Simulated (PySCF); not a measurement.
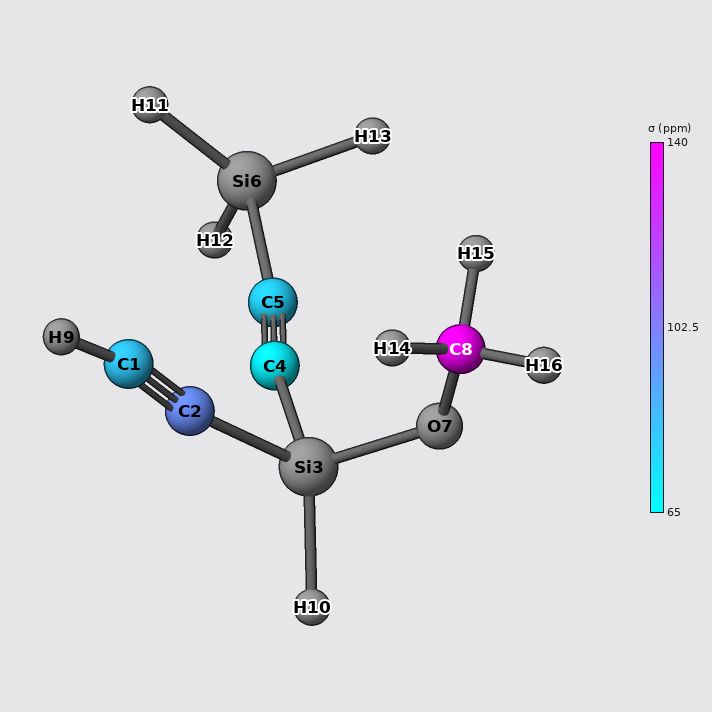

Atoms are coloured by their isotropic NMR shieldings (C only, the others grey). Geometry: a frame of a GFN2-xTB molecular-dynamics simulation, not a minimum. Level of theory: GIAO PBE0/pcSseg-1 NMR shielding, non-relativistic, gas phase (PySCF 2.14.0).

Question: Which C atom is the most shielded (lowest chemical shift)?

Answer: C8 (139.4 ppm).

Question: Which C atom is the least shielded (highest chemical shift)?

Answer: C4 (68.1 ppm).

Question: How wide is the range of C shifts?

Answer: 71.3 ppm.

List the isotropic NMR shieldings of the C atoms.

| atom | σ (ppm) |
| --- | --- |
| C1 | 79.9 |
| C2 | 96.9 |
| C4 | 68.1 |
| C5 | 76.8 |
| C8 | 139.4 |

Time and hardware: the PBE0/pcSseg-1 NMR shielding run behind this (16 atoms in its input) needed 27 s of wall time on one thread (processor not recorded).
